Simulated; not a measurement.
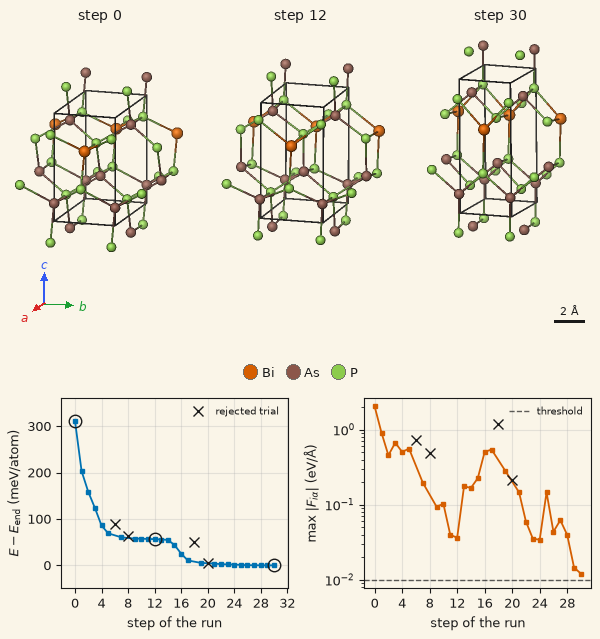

Frames of a relaxation of a crystal of BiAs3P4 (built on the AlGa3N4-6 type type), marked on the history of the run. The picture is a ball-and-stick view of the cell of the calculation, seen slightly off an axis.

Computed with DFT, PBEsol, plane waves, PAW. (plane-wave cutoff 420 eV; k-point mesh 4 × 6 × 4; occupations fermi dirac; smearing width 0.03 eV; no spin polarisation; cell and atoms relaxed; force threshold 0.01 eV/Å; at most 120 steps)

> What happens along the run?

The run was cut off at its time limit before the relaxation converged, so the last structure is only a point on the way. The energy falls by 312 meV per atom in 26 accepted moves (30 points after the start). Largest force component: 2 eV/Å at the start, 0.012 eV/Å at the end. Pressure: −0.31 GPa at the start and −0.01 GPa at the end. The line search rejected the trial steps at points 6, 8, 18, 20 of the run. The largest move relative to the cell is that of a P atom, 0.38 Å along [−1 0 1]. Largest moves by element: P 0.38 Å, Bi 0.33 Å, As 0.30 Å. The volume changes by −16.1 %, with a 6.937 → 5.565 Å (−19.8 %), b 4.270 → 3.587 Å (−16.0 %), c 7.393 → 9.233 Å (+24.9 %), β 90.0° → 85.8°. Some distances before and after: Bi–P 4.385 → 2.928 Å, As–P 4.285 → 3.150 Å, As–P 2.624 → 3.173 Å, Bi–P 2.548 → 2.965 Å. New bonds form, among them: Bi–P (4.38 → 2.93 Å). Among the angles between lasting bonds that change: P–Bi–P 112.8° → 83.0°, Bi–P–Bi 112.8° → 83.0°, P–Bi–P 109.2° → 137.4°. The space group stays Pm (No. 6). Cost: 5.7 min on 4 threads of Arm Neoverse V1, on a shared host, peak memory 0.72 GiB. From step 0 to 12: a P atom moves most (0.40 Å), volume −12.5 %, energy −255 meV per atom. From step 12 to 30: a P atom moves most (0.23 Å), volume −4.1 %, energy −56.6 meV per atom.

```json
{"step": "0", "E − E(0), meV/atom": "0.00", "largest force component, eV/Å": "2.0373", "pressure, GPa": "-0.31", "volume, Å³/atom": "27.372", "note": ""}
{"step": "1", "E − E(0), meV/atom": "-108.40", "largest force component, eV/Å": "0.9078", "pressure, GPa": "-1.25", "volume, Å³/atom": "27.165", "note": ""}
{"step": "2", "E − E(0), meV/atom": "-152.92", "largest force component, eV/Å": "0.4551", "pressure, GPa": "0.92", "volume, Å³/atom": "25.582", "note": ""}
{"step": "3", "E − E(0), meV/atom": "-187.61", "largest force component, eV/Å": "0.6691", "pressure, GPa": "0.55", "volume, Å³/atom": "25.270", "note": ""}
{"step": "4", "E − E(0), meV/atom": "-225.59", "largest force component, eV/Å": "0.5047", "pressure, GPa": "-0.47", "volume, Å³/atom": "24.993", "note": ""}
{"step": "5", "E − E(0), meV/atom": "-242.39", "largest force component, eV/Å": "0.5589", "pressure, GPa": "-0.86", "volume, Å³/atom": "24.432", "note": ""}
{"step": "6", "E − E(0), meV/atom": "-221.58", "largest force component, eV/Å": "0.7201", "pressure, GPa": "-2.02", "volume, Å³/atom": "24.794", "note": "rejected"}
{"step": "7", "E − E(0), meV/atom": "-251.21", "largest force component, eV/Å": "0.1969", "pressure, GPa": "0.14", "volume, Å³/atom": "23.885", "note": ""}
{"step": "8", "E − E(0), meV/atom": "-247.89", "largest force component, eV/Å": "0.4853", "pressure, GPa": "0.49", "volume, Å³/atom": "24.153", "note": "rejected"}
{"step": "9", "E − E(0), meV/atom": "-253.91", "largest force component, eV/Å": "0.0943", "pressure, GPa": "-0.07", "volume, Å³/atom": "24.071", "note": ""}
{"step": "10", "E − E(0), meV/atom": "-254.08", "largest force component, eV/Å": "0.1025", "pressure, GPa": "-0.35", "volume, Å³/atom": "24.180", "note": ""}
{"step": "11", "E − E(0), meV/atom": "-254.70", "largest force component, eV/Å": "0.0398", "pressure, GPa": "0.01", "volume, Å³/atom": "24.026", "note": ""}
{"step": "12", "E − E(0), meV/atom": "-255.00", "largest force component, eV/Å": "0.0363", "pressure, GPa": "0.05", "volume, Å³/atom": "23.961", "note": ""}
{"step": "13", "E − E(0), meV/atom": "-255.87", "largest force component, eV/Å": "0.1759", "pressure, GPa": "0.29", "volume, Å³/atom": "23.659", "note": ""}
{"step": "14", "E − E(0), meV/atom": "-256.68", "largest force component, eV/Å": "0.1673", "pressure, GPa": "0.23", "volume, Å³/atom": "23.675", "note": ""}
{"step": "15", "E − E(0), meV/atom": "-267.68", "largest force component, eV/Å": "0.2256", "pressure, GPa": "0.08", "volume, Å³/atom": "23.676", "note": ""}
{"step": "16", "E − E(0), meV/atom": "-286.23", "largest force component, eV/Å": "0.5049", "pressure, GPa": "0.10", "volume, Å³/atom": "23.303", "note": ""}
{"step": "17", "E − E(0), meV/atom": "-300.87", "largest force component, eV/Å": "0.5430", "pressure, GPa": "-0.77", "volume, Å³/atom": "22.784", "note": ""}
{"step": "18", "E − E(0), meV/atom": "-260.65", "largest force component, eV/Å": "1.1914", "pressure, GPa": "0.62", "volume, Å³/atom": "22.372", "note": "rejected"}
{"step": "19", "E − E(0), meV/atom": "-306.34", "largest force component, eV/Å": "0.2829", "pressure, GPa": "0.14", "volume, Å³/atom": "22.693", "note": ""}
{"step": "21", "E − E(0), meV/atom": "-307.71", "largest force component, eV/Å": "0.1464", "pressure, GPa": "0.05", "volume, Å³/atom": "22.790", "note": ""}
{"step": "22", "E − E(0), meV/atom": "-309.03", "largest force component, eV/Å": "0.0598", "pressure, GPa": "-0.20", "volume, Å³/atom": "23.177", "note": ""}
{"step": "23", "E − E(0), meV/atom": "-309.50", "largest force component, eV/Å": "0.0354", "pressure, GPa": "-0.05", "volume, Å³/atom": "23.060", "note": ""}
{"step": "24", "E − E(0), meV/atom": "-309.88", "largest force component, eV/Å": "0.0341", "pressure, GPa": "0.07", "volume, Å³/atom": "23.008", "note": ""}
{"step": "25", "E − E(0), meV/atom": "-310.58", "largest force component, eV/Å": "0.1462", "pressure, GPa": "0.37", "volume, Å³/atom": "22.822", "note": ""}
{"step": "26", "E − E(0), meV/atom": "-311.25", "largest force component, eV/Å": "0.0436", "pressure, GPa": "0.19", "volume, Å³/atom": "22.899", "note": ""}
{"step": "27", "E − E(0), meV/atom": "-311.24", "largest force component, eV/Å": "0.0622", "pressure, GPa": "-0.15", "volume, Å³/atom": "22.996", "note": ""}
{"step": "28", "E − E(0), meV/atom": "-311.52", "largest force component, eV/Å": "0.0397", "pressure, GPa": "0.05", "volume, Å³/atom": "22.953", "note": ""}
{"step": "29", "E − E(0), meV/atom": "-311.56", "largest force component, eV/Å": "0.0146", "pressure, GPa": "-0.03", "volume, Å³/atom": "22.995", "note": ""}
{"step": "30", "E − E(0), meV/atom": "-311.57", "largest force component, eV/Å": "0.0121", "pressure, GPa": "-0.01", "volume, Å³/atom": "22.974", "note": ""}
```
